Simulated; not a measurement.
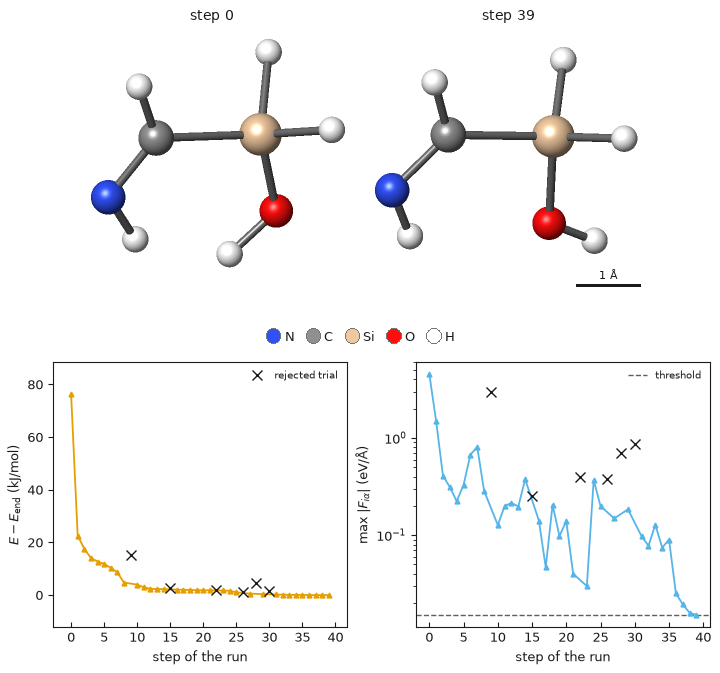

First and last geometry of a relaxation of CH5NOSi, with the history of the run. The picture is a ball-and-stick view, seen at a tilt.

The run was meant to prepare an end point of a later path (torsion) calculation, from a guessed geometry; whether the relaxed structure still is that end point isn't judged here.

All numbers below come from RHF/def2-SVP.

Input file:
```yaml
crystal:
  periodic: [false, false, false]
  atoms:
    - { symbol: "N", position_ang: [-0.8673, 0.8783, -1.1092] }
    - { symbol: C, position_ang: [0.2499, 0.7239, -0.6056] }
    - { symbol: Si, position_ang: [1.63456, 1.84063, -1.18002] }
    - { symbol: O, position_ang: [1.20429, 2.86113, -2.29741] }
    - { symbol: H, position_ang: [-0.8688, 1.6779, -1.8286] }
    - { symbol: H, position_ang: [0.45627, -0.03836, 0.18092] }
    - { symbol: H, position_ang: [2.80831, 1.01504, -1.68263] }
    - { symbol: H, position_ang: [2.20822, 2.60049, 0.00566] }
    - { symbol: H, position_ang: [0.25095, 2.74773, -2.60213] }
basis:
  gaussian: { orbitals: def2-SVP }
hamiltonian:
  xc: hf
relax:
  f_tol: 0.015
  max_steps: 40
output:
  orbitals: {}
```

Command:
```bash
dft run input.yaml --threads 1 --pin off --max-ram 2048MiB --backend cpu --events-out ev --progress --plain --runs-dir out
```

Question: What do the curves and the structures tell?

Answer: The relaxation stopped without meeting its thresholds, so the last structure isn't shown to be converged. It used up its limit of 40 steps. The energy falls by 76.4 kJ/mol in 33 accepted moves (39 points after the start). Largest force component: 4.6 eV/Å at the start, 0.015 eV/Å at the end. The line search rejected the trial steps at points 9, 15, 22, 26, 28, 30 of the run, counted from 0. The largest move after the best rigid fit is that of H9, 1.21 Å. By element the largest moves are H 1.21 Å, O 0.42 Å, N 0.29 Å, C 0.09 Å, Si 0.06 Å. Some distances before and after: Si3–O4 1.573 → 1.651 Å, N1–H5 1.076 → 1.011 Å, O4–H9 1.007 → 0.944 Å, Si3–H7 1.520 → 1.481 Å. Among the angles between lasting bonds that change: C2–Si3–O4 113.8° → 103.9°, Si3–O4–H9 113.6° → 122.2°, N1–C2–Si3 118.0° → 124.5°. Among other motions, groups turn about Si3–O4 by about 175°.

The run behind this (9 atoms in its input) lasted 48 s of wall time on one thread of Intel Xeon 6975P-C (Granite Rapids), with a peak memory of 0.17 GiB. The host was shared, and the program was a development build.
